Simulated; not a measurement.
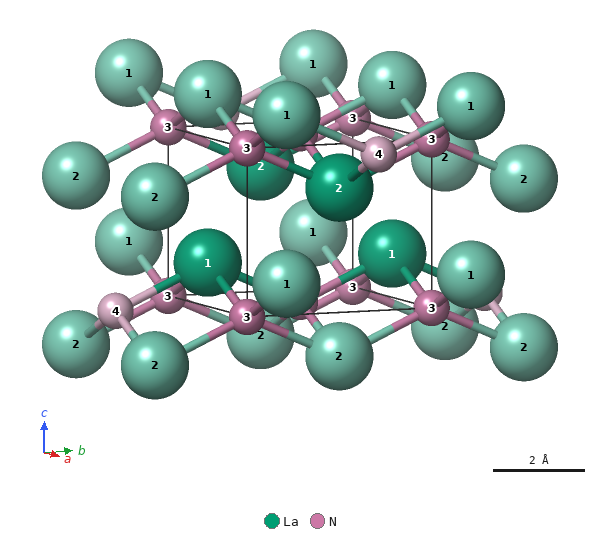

Figure 1. The structure (ball-and-stick view of the cell of the calculation, seen slightly off an axis; neighbours outside the cell are drawn fainter; atoms are numbered from 1 in the order of the input). An atom can appear more than once, as a periodic image. Near neighbours in the periodic cell (some may lie outside the picture): La has 4 N at 2.43 Å; N has 4 La at 2.43 Å.

## Single-point calculation of LaN

The run: single-point calculation of LaN (P4/nmm, 4 atoms in the cell). Method and program: DFT, PBE, paw_fr, spin-orbit coupling, Ueff = 2 eV on La f.

The structure was built on a prototype by a generator; it need not be a known phase. The run did not end well. Figures and captions count atoms from 1; the log counts them from 0 in places.

Input file:
```yaml
crystal:
  lattice:
    - [4.4572475248, 0.0, 0.0]
    - [0.0, 4.4572475248, 0.0]
    - [0.0, 0.0, 3.7713868758]
  atoms:
    - { symbol: La, position: [0.5, 0.0, 0.2598469653] }
    - { symbol: La, position: [0.0, 0.5, 0.7401530347] }
    - { symbol: "N", position: [0.0, 0.0, 0.0] }
    - { symbol: "N", position: [0.5, 0.5, 0.0] }
basis:
  ecutwfc: 420
  ecutrho_ratio: 4
kpoints:
  mp_grid: { grid: [8, 8, 10] }
hamiltonian:
  xc: pbe
  hubbard: { sites: [{ species: La, l: f, u_eff: 2.0 }], double_counting: fll }
  pseudopotentials: { kind: paw_fr }
scf:
  occupations: { method: gaussian, width: 0.05 }
  algorithm: density_mixing
output:
  forces: true
  stress: true
  write_density: true
  write_potential: true
  elf: true
  volumetric_format: npy
magnetization:
  noncollinear: true
  spin_orbit: true
```

Machine: 2 threads of Arm Neoverse V2, 24 GiB of memory available, shared host.

Run as:
```bash
dft run input.yaml --threads 2 --pin off --max-ram 2662MiB --backend cpu --events-out ev --progress --plain --runs-dir out
```

Output:
```
La: projections on atomic orbitals take those of the free atom [Kr 4d10] 4f0 5s2 5p6 5d1 6s2, of charge +0.00 (hamiltonian.pseudopotentials.projection_atoms); the dataset's partial waves leave at most 8.5e-6 of an orbital's norm unspanned inside its sphere
N: projections on atomic orbitals take those of the free atom [He] 2s2 2p3, of charge +0.00 (hamiltonian.pseudopotentials.projection_atoms); the dataset's partial waves leave at most 3.0e-12 of an orbital's norm unspanned inside its sphere
Engine: dft, aarch64-unknown-linux-gnu
Pseudopotentials: kind: paw_fr
Pseudopotential: La, paw_fr, valence charge 11, recommended cutoff 420 eV (normal), La.paw#standard-fr
Pseudopotential: N, paw_fr, valence charge 5, recommended cutoff 420 eV (normal), N.paw#standard-fr
Functional definition: PBE
  parameter kappa = 0.804
  parameter beta = 0.06672455060314922
  exchange = pbe_x(kappa = kappa, mu = beta*pi^2/3)
  correlation = pbe_c(beta = beta)
non-collinear run that drives no moment, with spin-orbit: no starting moment large enough to seed its density (crystal.atoms[].spin), no starting occupations that ask for one, no magnetisation constraint and no magnetic field, so the semilocal B_xc is pinned to zero
Crystal: 4 atoms, lattice volume = 74.926 Å³
Basis set: ecut = 420 eV, 1485 PW (Γ), exchange–correlation on 60×60×54 points (8 copies of the dense FFT grid, shifted against one another)
Bands: 40, of which v1, the nominal top of the filled ones, is band 32 counted from 1 (31 counted from 0)
Symmetry: 16 space group operations + 16 with time reversal
Magnetic group: BNS 129.412 (UNI 1072), of the structure as read, at distance tolerance 4.2e-5 Å
k-points: 90 of 640
Projection manifold: j_resolved (fully-relativistic pseudo-atomic orbitals)
Non-local potential: La, projectors of the file, l = 0: 3, l = 1: 4, l = 2: 4, l = 3: 6
Non-local potential: N, projectors of the file, l = 0: 2, l = 1: 4, l = 2: 2
PAW form: soft (Blöchl's): semilocal exchange-correlation on the pseudo side does not see the compensation charge
PAW one-centre angular grid: La, 590 points (default); XC on 64 Gauss nodes
PAW one-centre angular grid: N, 110 points (default); XC on 64 Gauss nodes
Initial density: superposition of atomic densities (chi_scale 0.1, normalization cell, long waves kept (reshape's long-wave potential 0.00 eV rms))
Initial wavefunctions: pseudopotential atomic-orbital guess
Functional: x = pbe(κ = 0.804, μ = 0.2195149727645171), c = pbe(β = 0.06672455060314922)
SCF iter   1: F=—  HF=-13283.332960 eV  |F-HF|=—  |Δ(HF+E_count)|=         —  Δρ=4.15e-2  dr2=2.08e0  dr2_m=0.00e0 (ungated)  ethr=3.10e-3  |M|=0.00e0 ∫|m|=0.00e0 μB  |m|>n=0.0e0 m-floor=0.0e0 τ_xc=0.0e0  β_m=0.30  ⟨swp⟩=5.1  Hψ=20746  notcnv=0
preconditioner: auto → Resta (q_TF=auto, 2.368 Å⁻¹)  ε∞=4.5  [insulator: Δε(μ)=2.019 eV  Ē_g=12.171 eV  σ=0.050 eV  W_gap=1.00  n_scr=18 (ndim 8)  ℏωp=22.7 eV  f_vac=0.000  D(μ)=0.00/eV (n_scr^D=0)  ε∞_Penn≈4.5]
spin=Noncollinear: Resta preconditioning applied to the charge; magnetization (m_x, m_y, m_z) channels mix plain (no charge-response kernel on spin).
SCF iter   2: F=—  HF=-13283.077881 eV  |F-HF|=—  |Δ(HF+E_count)|=   2.55e-1  Δρ=2.84e-2  dr2=6.22e-1  dr2_m=0.00e0 (ungated)  ethr=3.10e-3  |M|=0.00e0 ∫|m|=0.00e0 μB  |m|>n=0.0e0 m-floor=0.0e0 τ_xc=0.0e0  β_m=0.44  ⟨swp⟩=2.9  Hψ=6212  notcnv=0  defer=276
SCF iter   3: F=—  HF=-13283.024109 eV  |F-HF|=—  |Δ(HF+E_count)|=   5.38e-2  Δρ=1.41e-2  dr2=1.73e-1  dr2_m=0.00e0 (ungated)  ethr=1.94e-3  |M|=0.00e0 ∫|m|=0.00e0 μB  |m|>n=0.0e0 m-floor=0.0e0 τ_xc=0.0e0  β_m=0.57  ⟨swp⟩=1.9  Hψ=3689  notcnv=0  defer=280
SCF iter   4: F=—  HF=-13283.019848 eV  |F-HF|=—  |Δ(HF+E_count)|=   4.26e-3  Δρ=2.28e-3  dr2=2.32e-3  dr2_m=0.00e0 (ungated)  ethr=5.42e-4  |M|=0.00e0 ∫|m|=0.00e0 μB  |m|>n=0.0e0 m-floor=0.0e0 τ_xc=0.0e0  β_m=0.78  ⟨swp⟩=3.4  Hψ=6279  notcnv=0  defer=280
SCF iter   5: F=—  HF=-13283.022194 eV  |F-HF|=—  |Δ(HF+E_count)|=   2.35e-3  Δρ=5.74e-4  dr2=3.42e-4  dr2_m=0.00e0 (ungated)  ethr=7.24e-6  |M|=0.00e0 ∫|m|=0.00e0 μB  |m|>n=0.0e0 m-floor=0.0e0 τ_xc=0.0e0  β_m=0.77  ⟨swp⟩=2.9  Hψ=6524  notcnv=0  defer=280
SCF iter   6: F=—  HF=-13283.022155 eV  |F-HF|=—  |Δ(HF+E_count)|=   3.81e-5  Δρ=8.88e-5  dr2=5.57e-6  dr2_m=0.00e0 (ungated)  ethr=1.07e-6  |M|=0.00e0 ∫|m|=0.00e0 μB  |m|>n=0.0e0 m-floor=0.0e0 τ_xc=0.0e0  β_m=0.85  ⟨swp⟩=2.1  Hψ=4606  notcnv=0  defer=280
SCF iter   7: F=—  HF=-13283.022158 eV  |F-HF|=—  |Δ(HF+E_count)|=   2.80e-6  Δρ=2.04e-5  dr2=2.37e-7  dr2_m=0.00e0 (ungated)  ethr=1.74e-8  |M|=0.00e0 ∫|m|=0.00e0 μB  |m|>n=0.0e0 m-floor=0.0e0 τ_xc=0.0e0  β_m=0.93  ⟨swp⟩=2.3  Hψ=6384  notcnv=0  defer=280
SCF iter   8: F=-13283.022158 eV  HF=-13283.022158 eV  |F-HF|=1.69e-9  |Δ(HF+E_count)|=   1.93e-7  Δρ=3.85e-6  dr2=1.22e-8  dr2_m=0.00e0 (ungated)  ethr=3.13e-10  |M|=0.00e0 ∫|m|=0.00e0 μB  |m|>n=0.0e0 m-floor=0.0e0 τ_xc=0.0e0  ⟨swp⟩=17.1  Hψ=29307  notcnv=0
SCF 1 converged in 8 iterations: F = -13283.022158 eV  dr2 = 1.22e-8
  greatest PAW one-centre occupation: 0.972 electrons in one spin orbital (limit 2), on the La atom at site 1 (counted from 0), in its partial waves of l = 0
```

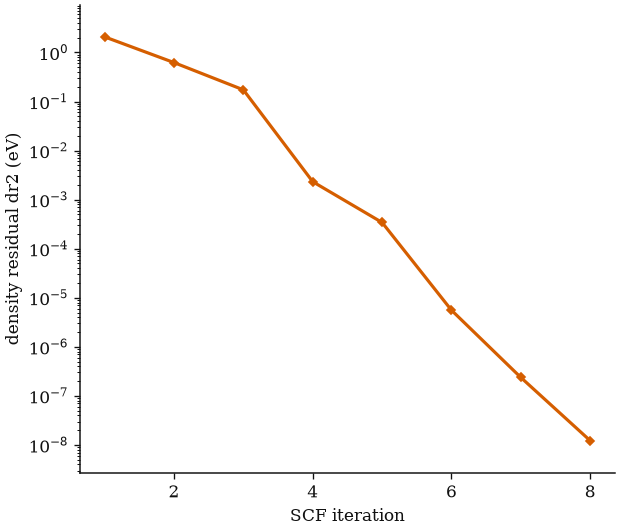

Figure 2. Convergence of the self-consistent field: density residual dr2 against the SCF iteration. The residual falls at every step. The field converged; the run failed or was cut off later.

```
SCF converged after 8 iterations
Magnetization: |M| = 0.0000 μB,  M = (+0.0000, +0.0000, +0.0000) μB
Absolute magnetization: 0.0000 μB (∫|m|)
  site 0: m = (+0.0000, +0.0000, +0.0000) μB, |m| = 0.0000 μB  (R = 1.00 Å)
  site 1: m = (+0.0000, +0.0000, +0.0000) μB, |m| = 0.0000 μB  (R = 1.00 Å)
  site 2: m = (+0.0000, +0.0000, +0.0000) μB, |m| = 0.0000 μB  (R = 1.00 Å)
  site 3: m = (+0.0000, +0.0000, +0.0000) μB, |m| = 0.0000 μB  (R = 1.00 Å)
Free energy (F): -13283.022158 eV
Harris-Foulkes:  -13283.022158 eV  (|F-HF|=1.69e-9)
Internal energy: -13283.022158 eV  (E = F + TS)
E sigma→0 (E₀):  -13283.022158 eV
Fermi energy:    12.638363 eV
--- Per-component energies (eV) ---
  E_band       = 4.021733
  E_kinetic    = 646.705205
  E_local      = -911.639839  (includes V_loc(G=0)·N_el)
  E_nonlocal   = 281.585170
  E_hartree    = 301.272701
  E_xc         = -401.702284
  E_vxc        = -451.566303  (∫ρ·V_xc dr)
  E_hubbard    = 0.435278  (on-site DFT+U / exact-exchange correction)
  E_vhub       = 0.426234  (the Hubbard potential's part of the band-sum identity)
  E_paw        = -11096.078349  (= ΣΔE_a)
  E_vpaw       = -164.032400  (= ΣTr[D̂ρ^β])
  E_aug_tail   = 0.000180  (compensation charges beyond the density's cutoff)
  E_ewald      = -2103.600220
  E_smearing   = -0.000000  (= −TS)
  E_closure    = 0.000000  (closes the sum)
  Σ components = -13283.022158   (vs F -13283.022158, Δ=0.00e0)
--- Hubbard shell moments (per corrected site; Tr N, ν in electrons; μ in μ_B) ---
  shell 0: Tr N=0.2222  μ_S=(-0.0000, -0.0000, +0.0000)  μ_L=(+0.0000, -0.0000, +0.0000)  μ=(+0.0000, -0.0000, +0.0000)  ν=0.0007 along (-0.000, -0.000, +1.000)
  shell 1: Tr N=0.2222  μ_S=(+0.0000, -0.0000, -0.0000)  μ_L=(+0.0000, -0.0000, +0.0000)  μ=(+0.0000, -0.0000, -0.0000)  ν=0.0007 along (+0.000, +0.000, +1.000)
--- Forces (eV/Å), atoms counted from 1 ---
  atom   1  La    -0.00000000     0.00000000     0.00789239
  atom   2  La     0.00000000     0.00000000    -0.00789239
  atom   3  N     -0.00000000     0.00000000    -0.00000000
  atom   4  N      0.00000000     0.00000000     0.00000000
  max |Σ_I F_I| component: 0.00e0 eV/Å
--- Stress (GPa, compression-positive) ---
        1.243919       0.000000       0.000000
        0.000000       1.243919       0.000000
        0.000000       0.000000       0.739563
  P = ⅓ Tr σ = 1.0758 GPa (10.758 kbar)
--- Band table (eV; the first three rows and the last of 90) ---
  k-point 0: bands = ["-19.6759", "-19.6759", "-19.2836", "-19.2836", "-5.4266", "-5.4266", "-4.5287", "-4.5287", "-3.3129", "-3.3129", "-3.2893", "-3.2893", "-2.0355", "-2.0355", "-1.9783", "-1.9783", "-0.4830", "-0.4830", "0.3062", "0.3062", "8.8829", "8.8829", "10.4480", "10.4480", "10.6458", "10.6458", "10.6645", "10.6645", "11.5402", "11.5402", "11.6356", "11.6356", "13.4295", "13.4295", "13.5146", "13.5146", "14.7285", "14.7285", "15.4573", "15.4573"]
  k-point 1: bands = ["-19.6607", "-19.6607", "-19.2867", "-19.2867", "-5.4227", "-5.4227", "-4.5729", "-4.5729", "-3.3237", "-3.3237", "-3.2768", "-3.2768", "-2.0825", "-2.0825", "-2.0582", "-2.0582", "-0.4645", "-0.4645", "0.3941", "0.3941", "8.9433", "8.9433", "10.3534", "10.3534", "10.4181", "10.4181", "10.5534", "10.5534", "11.4507", "11.4507", "11.5540", "11.5540", "13.5005", "13.5005", "13.6887", "13.6887", "14.9607", "14.9607", "15.2013", "15.2013"]
  k-point 2: bands = ["-19.6178", "-19.6178", "-19.2976", "-19.2976", "-5.4131", "-5.4131", "-4.6961", "-4.6961", "-3.3960", "-3.3960", "-3.1724", "-3.1724", "-2.3276", "-2.3276", "-2.1276", "-2.1276", "-0.4153", "-0.4153", "0.5966", "0.5966", "9.0365", "9.0365", "9.9097", "9.9097", "10.1346", "10.1346", "10.3152", "10.3152", "11.2052", "11.2052", "11.3115", "11.3115", "13.7088", "13.7088", "14.1309", "14.1309", "15.4294", "15.4294", "15.4962", "15.4962"]
  k-point 89: bands = ["-19.3822", "-19.3822", "-19.3822", "-19.3822", "-5.4617", "-5.4617", "-5.4617", "-5.4617", "-3.7070", "-3.7070", "-3.7070", "-3.7070", "-2.9900", "-2.9900", "-2.9900", "-2.9900", "1.9239", "1.9239", "1.9239", "1.9239", "10.1031", "10.1031", "10.1031", "10.1031", "10.5768", "10.5768", "10.5768", "10.5768", "10.6501", "10.6501", "10.6501", "10.6501", "14.6674", "14.6674", "14.6674", "14.6674", "14.8103", "14.8103", "14.8103", "14.8103"]
Occupation matrices written to [file]
```

What the run reported:

```tsv
quantity	value
outcome	stopped at the time limit
space group (tolerance 0.01 Å)	P4/nmm (129)
electrons treated	32
free energy	−13283.0222 eV
Fermi energy	12.638 eV
gap on the k-point mesh	1.58 eV
net moment of the cell	0.00 μB
integrated absolute moment	0.00 μB
pressure	1.08 GPa
largest force (length of the vector)	0.008 eV/Å
wall time	60 s (CPU time 2 min)
peak memory	1.5 GiB
```

Settings chosen away from the usual ones: scf.algorithm = "density_mixing", hamiltonian.hubbard = {"sites": [{"species": "La", "l": "f", "u_eff": 2.0}], "double_counting": "fll"}, hamiltonian.pseudopotentials = {"kind": "paw_fr"}, magnetization = {"noncollinear": true, "spin_orbit": true}. The run was cut off by its time limit, so the output is incomplete.
